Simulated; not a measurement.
Molecular dynamics, with input and output: Ge$_{3}$H$_{7}$ClO (part 1 of 5)

The run: molecular dynamics of Ge$_{3}$H$_{7}$ClO. Method and program: RKS PBE/def2-SVP.

It belongs to a series of runs on one base structure; here: dynamics from the start. Figures and captions count atoms from 1; the log counts them from 0 in places.

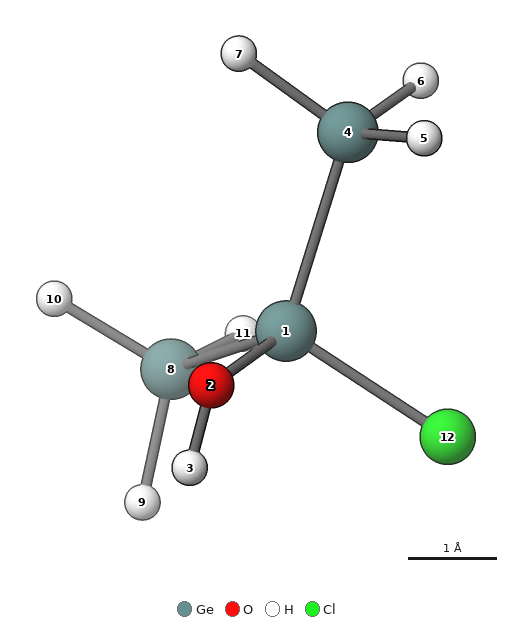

Fig. 1: The starting structure (ball-and-stick view, seen at a tilt; atoms are numbered from 1 in the order of the input). Sticks mark near contacts.

**Input file**
```yaml
crystal:
  periodic: [false, false, false]
  atoms:
    - { symbol: Ge, position_ang: [0.045643, 0.065024, -0.182981] }
    - { symbol: O, position_ang: [-0.088742, -0.359168, 1.5676] }
    - { symbol: H, position_ang: [-1.024828, -0.426966, 1.83733] }
    - { symbol: Ge, position_ang: [2.441234, -0.050475, -0.659617] }
    - { symbol: H, position_ang: [2.961468, -1.459745, -0.2875] }
    - { symbol: H, position_ang: [2.656718, 0.206227, -2.172559] }
    - { symbol: H, position_ang: [3.199726, 1.028925, 0.155411] }
    - { symbol: Ge, position_ang: [-1.271045, 2.070375, -0.715618] }
    - { symbol: H, position_ang: [-2.734889, 1.846257, -0.249675] }
    - { symbol: H, position_ang: [-0.692222, 3.312066, 0.015528] }
    - { symbol: H, position_ang: [-1.254562, 2.321671, -2.245481] }
    - { symbol: Cl, position_ang: [-0.9304, -1.545993, -1.352336] }
basis:
  gaussian: { orbitals: def2-SVP }
hamiltonian:
  xc: pbe
md:
  timestep: 1.0
  n_steps: 150
  ensemble: nve_milne
  temperature: 100.0
  initial_velocities: maxwell_boltzmann
  seed: 229596
```

Machine: 4 threads of Arm Neoverse V2, 24 GiB of memory available, shared host.

Launch command:
```bash
dft run input.yaml --threads 4 --pin off --max-ram 5120MiB --backend cpu --events-out ev --progress --plain --runs-dir out
```

**What the program printed**
```
Engine: dft, aarch64-unknown-linux-gnu
Functional definition: PBE
  parameter kappa = 0.804
  parameter beta = 0.06672455060314922
  exchange = pbe_x(kappa = kappa, mu = beta*pi^2/3)
  correlation = pbe_c(beta = beta)
1797 factors; their error is unknown
mean field evaluation 1: about -184173.6330 eV, gradient 6.5e1 eV
mean field evaluation 2: about -184095.8814 eV, gradient 1.8e2 eV
mean field evaluation 4: about -184179.9941 eV, gradient 1.5e1 eV
mean field evaluation 8: about -184180.4787 eV, gradient 1.3e-1 eV
mean field evaluation 16: about -184180.3587 eV, gradient 3.3e-4 eV
mean field -184180.35870069 eV, -6768.5033403194 hartree, gradient 4.4e-5 eV, S^2 0.000000; 0 other end points of the search recorded, 0 dependent functions left out
the calculation of the forces begins
reference -184180.35874588 eV, -6768.5033419800 hartree; 64, 64 occupied and 99, 99 virtual orbitals, 1797 factors
md step     0: t =     0.00 fs  T =   100.0 K  F+E_penalty+E_count = -184180.35870069 eV  E_kin = 0.129260 eV  conserved = -184180.22944069 eV  (28 SCF iters)
these checks for a lower state are left out or cut short: starts, cluster_reference, orbital_swaps, neighbouring_geometries, increment
1797 factors; their error is unknown
mean field -184180.35403753 eV, -6768.5031689513 hartree, gradient 3.8e-5 eV, S^2 0.000000; 0 other end points of the search recorded, 0 dependent functions left out
the calculation of the forces begins
reference -184180.35408266 eV, -6768.5031706100 hartree; 64, 64 occupied and 99, 99 virtual orbitals, 1797 factors
md step     1: t =     1.00 fs  T =    96.6 K  F+E_penalty+E_count = -184180.35403753 eV  E_kin = 0.124928 eV  conserved = -184180.22910916 eV  (27 SCF iters)
[... from here on the SCF iterations and repeated set-up lines of each step are left out, up to the last step ...]
md step     2: t =     2.00 fs  T =    90.1 K  F+E_penalty+E_count = -184180.34580242 eV  E_kin = 0.116403 eV  conserved = -184180.22939903 eV  (27 SCF iters)
md step     3: t =     3.00 fs  T =    85.0 K  F+E_penalty+E_count = -184180.33931080 eV  E_kin = 0.109913 eV  conserved = -184180.22939812 eV  (27 SCF iters)
md step     4: t =     4.00 fs  T =    80.4 K  F+E_penalty+E_count = -184180.33345406 eV  E_kin = 0.103966 eV  conserved = -184180.22948838 eV  (27 SCF iters)
md step     5: t =     5.00 fs  T =    74.4 K  F+E_penalty+E_count = -184180.32560953 eV  E_kin = 0.096179 eV  conserved = -184180.22943052 eV  (27 SCF iters)
md step     6: t =     6.00 fs  T =    68.0 K  F+E_penalty+E_count = -184180.31723439 eV  E_kin = 0.087906 eV  conserved = -184180.22932816 eV  (27 SCF iters)
md step     7: t =     7.00 fs  T =    63.7 K  F+E_penalty+E_count = -184180.31171156 eV  E_kin = 0.082308 eV  conserved = -184180.22940326 eV  (27 SCF iters)
md step     8: t =     8.00 fs  T =    60.9 K  F+E_penalty+E_count = -184180.30814239 eV  E_kin = 0.078709 eV  conserved = -184180.22943290 eV  (27 SCF iters)
md step     9: t =     9.00 fs  T =    56.4 K  F+E_penalty+E_count = -184180.30230651 eV  E_kin = 0.072842 eV  conserved = -184180.22946405 eV  (27 SCF iters)
md step    10: t =    10.00 fs  T =    49.2 K  F+E_penalty+E_count = -184180.29296094 eV  E_kin = 0.063630 eV  conserved = -184180.22933057 eV  (27 SCF iters)
md step    11: t =    11.00 fs  T =    43.3 K  F+E_penalty+E_count = -184180.28542613 eV  E_kin = 0.055987 eV  conserved = -184180.22943945 eV  (27 SCF iters)
md step    12: t =    12.00 fs  T =    42.8 K  F+E_penalty+E_count = -184180.28469875 eV  E_kin = 0.055270 eV  conserved = -184180.22942878 eV  (27 SCF iters)
md step    13: t =    13.00 fs  T =    45.6 K  F+E_penalty+E_count = -184180.28839421 eV  E_kin = 0.058892 eV  conserved = -184180.22950210 eV  (27 SCF iters)
md step    14: t =    14.00 fs  T =    48.1 K  F+E_penalty+E_count = -184180.29147018 eV  E_kin = 0.062123 eV  conserved = -184180.22934748 eV  (27 SCF iters)
md step    15: t =    15.00 fs  T =    49.4 K  F+E_penalty+E_count = -184180.29327177 eV  E_kin = 0.063891 eV  conserved = -184180.22938108 eV  (27 SCF iters)
md step    16: t =    16.00 fs  T =    51.8 K  F+E_penalty+E_count = -184180.29635694 eV  E_kin = 0.066962 eV  conserved = -184180.22939535 eV  (27 SCF iters)
md step    17: t =    17.00 fs  T =    54.6 K  F+E_penalty+E_count = -184180.30006460 eV  E_kin = 0.070600 eV  conserved = -184180.22946441 eV  (27 SCF iters)
md step    18: t =    18.00 fs  T =    55.2 K  F+E_penalty+E_count = -184180.30073476 eV  E_kin = 0.071301 eV  conserved = -184180.22943378 eV  (27 SCF iters)
md step    19: t =    19.00 fs  T =    52.3 K  F+E_penalty+E_count = -184180.29693427 eV  E_kin = 0.067633 eV  conserved = -184180.22930159 eV  (27 SCF iters)
md step    20: t =    20.00 fs  T =    49.5 K  F+E_penalty+E_count = -184180.29352362 eV  E_kin = 0.064044 eV  conserved = -184180.22947993 eV  (29 SCF iters)
md step    21: t =    21.00 fs  T =    50.5 K  F+E_penalty+E_count = -184180.29476477 eV  E_kin = 0.065303 eV  conserved = -184180.22946226 eV  (27 SCF iters)
md step    22: t =    22.00 fs  T =    52.7 K  F+E_penalty+E_count = -184180.29764822 eV  E_kin = 0.068173 eV  conserved = -184180.22947514 eV  (27 SCF iters)
md step    23: t =    23.00 fs  T =    52.0 K  F+E_penalty+E_count = -184180.29652816 eV  E_kin = 0.067221 eV  conserved = -184180.22930743 eV  (27 SCF iters)
md step    24: t =    24.00 fs  T =    47.9 K  F+E_penalty+E_count = -184180.29135799 eV  E_kin = 0.061953 eV  conserved = -184180.22940505 eV  (27 SCF iters)
md step    25: t =    25.00 fs  T =    44.1 K  F+E_penalty+E_count = -184180.28646144 eV  E_kin = 0.057037 eV  conserved = -184180.22942407 eV  (27 SCF iters)
md step    26: t =    26.00 fs  T =    41.9 K  F+E_penalty+E_count = -184180.28360226 eV  E_kin = 0.054115 eV  conserved = -184180.22948689 eV  (27 SCF iters)
md step    27: t =    27.00 fs  T =    39.8 K  F+E_penalty+E_count = -184180.28079297 eV  E_kin = 0.051457 eV  conserved = -184180.22933569 eV  (27 SCF iters)
md step    28: t =    28.00 fs  T =    36.9 K  F+E_penalty+E_count = -184180.27706078 eV  E_kin = 0.047698 eV  conserved = -184180.22936285 eV  (27 SCF iters)
md step    29: t =    29.00 fs  T =    36.5 K  F+E_penalty+E_count = -184180.27670774 eV  E_kin = 0.047199 eV  conserved = -184180.22950878 eV  (27 SCF iters)
md step    30: t =    30.00 fs  T =    41.2 K  F+E_penalty+E_count = -184180.28279266 eV  E_kin = 0.053306 eV  conserved = -184180.22948632 eV  (27 SCF iters)
md step    31: t =    31.00 fs  T =    47.9 K  F+E_penalty+E_count = -184180.29135244 eV  E_kin = 0.061949 eV  conserved = -184180.22940324 eV  (27 SCF iters)
md step    32: t =    32.00 fs  T =    51.7 K  F+E_penalty+E_count = -184180.29609087 eV  E_kin = 0.066791 eV  conserved = -184180.22930002 eV  (27 SCF iters)
md step    33: t =    33.00 fs  T =    52.4 K  F+E_penalty+E_count = -184180.29726410 eV  E_kin = 0.067788 eV  conserved = -184180.22947583 eV  (27 SCF iters)
md step    34: t =    34.00 fs  T =    54.3 K  F+E_penalty+E_count = -184180.29956271 eV  E_kin = 0.070146 eV  conserved = -184180.22941672 eV  (27 SCF iters)
md step    35: t =    35.00 fs  T =    58.4 K  F+E_penalty+E_count = -184180.30497596 eV  E_kin = 0.075531 eV  conserved = -184180.22944504 eV  (26 SCF iters)
md step    36: t =    36.00 fs  T =    62.9 K  F+E_penalty+E_count = -184180.31066176 eV  E_kin = 0.081360 eV  conserved = -184180.22930156 eV  (27 SCF iters)
md step    37: t =    37.00 fs  T =    65.4 K  F+E_penalty+E_count = -184180.31397983 eV  E_kin = 0.084524 eV  conserved = -184180.22945627 eV  (27 SCF iters)
md step    38: t =    38.00 fs  T =    67.8 K  F+E_penalty+E_count = -184180.31716717 eV  E_kin = 0.087688 eV  conserved = -184180.22947869 eV  (27 SCF iters)
md step    39: t =    39.00 fs  T =    71.6 K  F+E_penalty+E_count = -184180.32196509 eV  E_kin = 0.092513 eV  conserved = -184180.22945255 eV  (26 SCF iters)
md step    40: t =    40.00 fs  T =    73.6 K  F+E_penalty+E_count = -184180.32453791 eV  E_kin = 0.095158 eV  conserved = -184180.22937992 eV  (27 SCF iters)
md step    41: t =    41.00 fs  T =    70.1 K  F+E_penalty+E_count = -184180.31990408 eV  E_kin = 0.090561 eV  conserved = -184180.22934291 eV  (27 SCF iters)
md step    42: t =    42.00 fs  T =    62.4 K  F+E_penalty+E_count = -184180.31011044 eV  E_kin = 0.080647 eV  conserved = -184180.22946299 eV  (29 SCF iters)
md step    43: t =    43.00 fs  T =    55.5 K  F+E_penalty+E_count = -184180.30120879 eV  E_kin = 0.071777 eV  conserved = -184180.22943164 eV  (27 SCF iters)
md step    44: t =    44.00 fs  T =    51.5 K  F+E_penalty+E_count = -184180.29599022 eV  E_kin = 0.066597 eV  conserved = -184180.22939363 eV  (27 SCF iters)
md step    45: t =    45.00 fs  T =    48.1 K  F+E_penalty+E_count = -184180.29148032 eV  E_kin = 0.062171 eV  conserved = -184180.22930905 eV  (27 SCF iters)
md step    46: t =    46.00 fs  T =    42.7 K  F+E_penalty+E_count = -184180.28475519 eV  E_kin = 0.055254 eV  conserved = -184180.22950098 eV  (27 SCF iters)
md step    47: t =    47.00 fs  T =    37.5 K  F+E_penalty+E_count = -184180.27794349 eV  E_kin = 0.048494 eV  conserved = -184180.22944958 eV  (27 SCF iters)
md step    48: t =    48.00 fs  T =    34.5 K  F+E_penalty+E_count = -184180.27402552 eV  E_kin = 0.044578 eV  conserved = -184180.22944749 eV  (27 SCF iters)
md step    49: t =    49.00 fs  T =    32.1 K  F+E_penalty+E_count = -184180.27083382 eV  E_kin = 0.041509 eV  conserved = -184180.22932507 eV  (27 SCF iters)
md step    50: t =    50.00 fs  T =    27.3 K  F+E_penalty+E_count = -184180.26465716 eV  E_kin = 0.035229 eV  conserved = -184180.22942820 eV  (27 SCF iters)
md step    51: t =    51.00 fs  T =    22.0 K  F+E_penalty+E_count = -184180.25791883 eV  E_kin = 0.028456 eV  conserved = -184180.22946248 eV  (27 SCF iters)
md step    52: t =    52.00 fs  T =    20.8 K  F+E_penalty+E_count = -184180.25629732 eV  E_kin = 0.026896 eV  conserved = -184180.22940102 eV  (27 SCF iters)
md step    53: t =    53.00 fs  T =    24.9 K  F+E_penalty+E_count = -184180.26150434 eV  E_kin = 0.032151 eV  conserved = -184180.22935338 eV  (27 SCF iters)
md step    54: t =    54.00 fs  T =    30.3 K  F+E_penalty+E_count = -184180.26850829 eV  E_kin = 0.039137 eV  conserved = -184180.22937167 eV  (27 SCF iters)
md step    55: t =    55.00 fs  T =    33.1 K  F+E_penalty+E_count = -184180.27228531 eV  E_kin = 0.042756 eV  conserved = -184180.22952960 eV  (27 SCF iters)
md step    56: t =    56.00 fs  T =    34.3 K  F+E_penalty+E_count = -184180.27368019 eV  E_kin = 0.044294 eV  conserved = -184180.22938586 eV  (27 SCF iters)
md step    57: t =    57.00 fs  T =    36.1 K  F+E_penalty+E_count = -184180.27613511 eV  E_kin = 0.046725 eV  conserved = -184180.22941030 eV  (27 SCF iters)
md step    58: t =    58.00 fs  T =    37.9 K  F+E_penalty+E_count = -184180.27839221 eV  E_kin = 0.049010 eV  conserved = -184180.22938271 eV  (27 SCF iters)
md step    59: t =    59.00 fs  T =    36.9 K  F+E_penalty+E_count = -184180.27717292 eV  E_kin = 0.047704 eV  conserved = -184180.22946914 eV  (27 SCF iters)
md step    60: t =    60.00 fs  T =    34.7 K  F+E_penalty+E_count = -184180.27428999 eV  E_kin = 0.044888 eV  conserved = -184180.22940211 eV  (27 SCF iters)
md step    61: t =    61.00 fs  T =    35.0 K  F+E_penalty+E_count = -184180.27462841 eV  E_kin = 0.045229 eV  conserved = -184180.22939967 eV  (27 SCF iters)
md step    62: t =    62.00 fs  T =    38.5 K  F+E_penalty+E_count = -184180.27909343 eV  E_kin = 0.049747 eV  conserved = -184180.22934669 eV  (27 SCF iters)
md step    63: t =    63.00 fs  T =    41.0 K  F+E_penalty+E_count = -184180.28242089 eV  E_kin = 0.052971 eV  conserved = -184180.22944950 eV  (27 SCF iters)
md step    64: t =    64.00 fs  T =    39.3 K  F+E_penalty+E_count = -184180.28022994 eV  E_kin = 0.050758 eV  conserved = -184180.22947155 eV  (29 SCF iters)
md step    65: t =    65.00 fs  T =    35.2 K  F+E_penalty+E_count = -184180.27489780 eV  E_kin = 0.045526 eV  conserved = -184180.22937216 eV  (27 SCF iters)
md step    66: t =    66.00 fs  T =    33.0 K  F+E_penalty+E_count = -184180.27205616 eV  E_kin = 0.042641 eV  conserved = -184180.22941547 eV  (27 SCF iters)
md step    67: t =    67.00 fs  T =    32.8 K  F+E_penalty+E_count = -184180.27190188 eV  E_kin = 0.042459 eV  conserved = -184180.22944336 eV  (27 SCF iters)
md step    68: t =    68.00 fs  T =    32.6 K  F+E_penalty+E_count = -184180.27164750 eV  E_kin = 0.042186 eV  conserved = -184180.22946113 eV  (27 SCF iters)
md step    69: t =    69.00 fs  T =    33.1 K  F+E_penalty+E_count = -184180.27218921 eV  E_kin = 0.042837 eV  conserved = -184180.22935207 eV  (27 SCF iters)
md step    70: t =    70.00 fs  T =    36.9 K  F+E_penalty+E_count = -184180.27717231 eV  E_kin = 0.047736 eV  conserved = -184180.22943655 eV  (27 SCF iters)
md step    71: t =    71.00 fs  T =    44.1 K  F+E_penalty+E_count = -184180.28628713 eV  E_kin = 0.056951 eV  conserved = -184180.22933632 eV  (27 SCF iters)
md step    72: t =    72.00 fs  T =    49.9 K  F+E_penalty+E_count = -184180.29399017 eV  E_kin = 0.064504 eV  conserved = -184180.22948593 eV  (27 SCF iters)
md step    73: t =    73.00 fs  T =    51.7 K  F+E_penalty+E_count = -184180.29631299 eV  E_kin = 0.066877 eV  conserved = -184180.22943643 eV  (27 SCF iters)
md step    74: t =    74.00 fs  T =    51.7 K  F+E_penalty+E_count = -184180.29621687 eV  E_kin = 0.066873 eV  conserved = -184180.22934372 eV  (27 SCF iters)
md step    75: t =    75.00 fs  T =    54.1 K  F+E_penalty+E_count = -184180.29929459 eV  E_kin = 0.069876 eV  conserved = -184180.22941849 eV  (26 SCF iters)
md step    76: t =    76.00 fs  T =    58.2 K  F+E_penalty+E_count = -184180.30481302 eV  E_kin = 0.075292 eV  conserved = -184180.22952129 eV  (26 SCF iters)
md step    77: t =    77.00 fs  T =    61.1 K  F+E_penalty+E_count = -184180.30840897 eV  E_kin = 0.079018 eV  conserved = -184180.22939111 eV  (27 SCF iters)
md step    78: t =    78.00 fs  T =    61.9 K  F+E_penalty+E_count = -184180.30928390 eV  E_kin = 0.079948 eV  conserved = -184180.22933624 eV  (27 SCF iters)
md step    79: t =    79.00 fs  T =    62.6 K  F+E_penalty+E_count = -184180.31031361 eV  E_kin = 0.080881 eV  conserved = -184180.22943259 eV  (27 SCF iters)
md step    80: t =    80.00 fs  T =    63.5 K  F+E_penalty+E_count = -184180.31147706 eV  E_kin = 0.082082 eV  conserved = -184180.22939531 eV  (27 SCF iters)
md step    81: t =    81.00 fs  T =    61.4 K  F+E_penalty+E_count = -184180.30883940 eV  E_kin = 0.079357 eV  conserved = -184180.22948198 eV  (27 SCF iters)
md step    82: t =    82.00 fs  T =    54.7 K  F+E_penalty+E_count = -184180.30003339 eV  E_kin = 0.070695 eV  conserved = -184180.22933842 eV  (27 SCF iters)
md step    83: t =    83.00 fs  T =    46.5 K  F+E_penalty+E_count = -184180.28947539 eV  E_kin = 0.060071 eV  conserved = -184180.22940431 eV  (27 SCF iters)
md step    84: t =    84.00 fs  T =    41.9 K  F+E_penalty+E_count = -184180.28355172 eV  E_kin = 0.054096 eV  conserved = -184180.22945619 eV  (27 SCF iters)
md step    85: t =    85.00 fs  T =    40.5 K  F+E_penalty+E_count = -184180.28184833 eV  E_kin = 0.052320 eV  conserved = -184180.22952844 eV  (27 SCF iters)
md step    86: t =    86.00 fs  T =    38.8 K  F+E_penalty+E_count = -184180.27949210 eV  E_kin = 0.050186 eV  conserved = -184180.22930572 eV  (30 SCF iters)
md step    87: t =    87.00 fs  T =    35.4 K  F+E_penalty+E_count = -184180.27508279 eV  E_kin = 0.045710 eV  conserved = -184180.22937319 eV  (27 SCF iters)
md step    88: t =    88.00 fs  T =    32.9 K  F+E_penalty+E_count = -184180.27192948 eV  E_kin = 0.042474 eV  conserved = -184180.22945590 eV  (27 SCF iters)
md step    89: t =    89.00 fs  T =    32.5 K  F+E_penalty+E_count = -184180.27144934 eV  E_kin = 0.042039 eV  conserved = -184180.22941052 eV  (27 SCF iters)
md step    90: t =    90.00 fs  T =    32.4 K  F+E_penalty+E_count = -184180.27129470 eV  E_kin = 0.041868 eV  conserved = -184180.22942663 eV  (27 SCF iters)
md step    91: t =    91.00 fs  T =    30.9 K  F+E_penalty+E_count = -184180.26930753 eV  E_kin = 0.039975 eV  conserved = -184180.22933236 eV  (27 SCF iters)
md step    92: t =    92.00 fs  T =    30.5 K  F+E_penalty+E_count = -184180.26887940 eV  E_kin = 0.039419 eV  conserved = -184180.22946076 eV  (27 SCF iters)
md step    93: t =    93.00 fs  T =    34.9 K  F+E_penalty+E_count = -184180.27454431 eV  E_kin = 0.045079 eV  conserved = -184180.22946502 eV  (27 SCF iters)
md step    94: t =    94.00 fs  T =    42.3 K  F+E_penalty+E_count = -184180.28415833 eV  E_kin = 0.054672 eV  conserved = -184180.22948619 eV  (27 SCF iters)
md step    95: t =    95.00 fs  T =    47.8 K  F+E_penalty+E_count = -184180.29110484 eV  E_kin = 0.061812 eV  conserved = -184180.22929292 eV  (27 SCF iters)
md step    96: t =    96.00 fs  T =    49.4 K  F+E_penalty+E_count = -184180.29320771 eV  E_kin = 0.063794 eV  conserved = -184180.22941331 eV  (27 SCF iters)
md step    97: t =    97.00 fs  T =    49.9 K  F+E_penalty+E_count = -184180.29398855 eV  E_kin = 0.064552 eV  conserved = -184180.22943628 eV  (27 SCF iters)
md step    98: t =    98.00 fs  T =    51.4 K  F+E_penalty+E_count = -184180.29585384 eV  E_kin = 0.066395 eV  conserved = -184180.22945924 eV  (27 SCF iters)
md step    99: t =    99.00 fs  T =    52.4 K  F+E_penalty+E_count = -184180.29714051 eV  E_kin = 0.067792 eV  conserved = -184180.22934861 eV  (27 SCF iters)
```

The PBE/def2-SVP dynamics run behind this (12 atoms in its input) took 5.5 min of wall time on 4 threads of Arm Neoverse V2. The machine was shared with other jobs. The program was a development build.
